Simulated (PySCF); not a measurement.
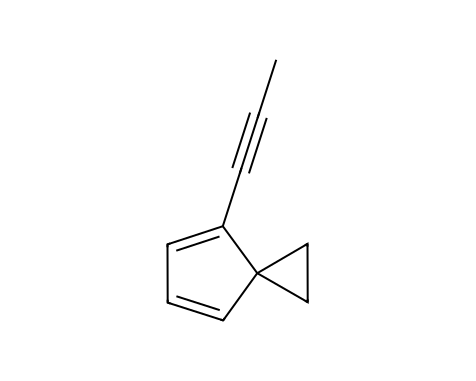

The drawing above gives the connectivity. Computed geometry: PBE0-D3(BJ)/def2-SVP optimisation. No frequency run is at hand to confirm it as a minimum.

Describe the 3D structure.

The molecule is C₁₀H₁₀. As SMILES it reads `CC#CC1=CC=CC12CC2`. Independent rings (smallest set): 1 of 3 members, 1 of 5 members. Among its groups: alkene, alkyne. Coordination, clear cases only: 1 C tetrahedral; 2 C linear; 4 C trigonal planar.

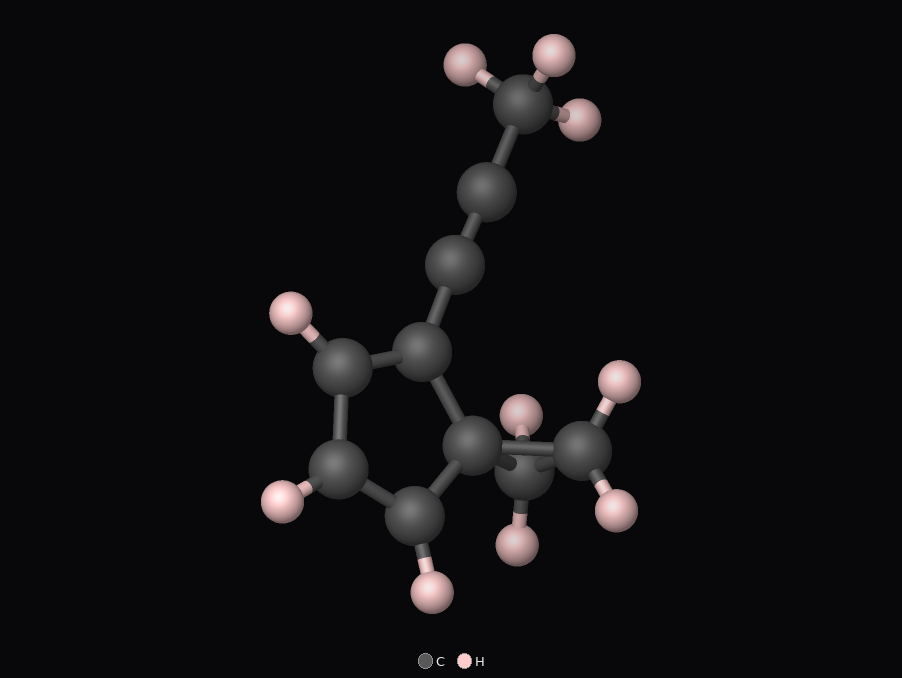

Run time: the PBE0-D3(BJ)/def2-SVP geometry optimisation behind this (20 atoms in its input) took 1.7 min of wall time on one thread (processor not recorded).
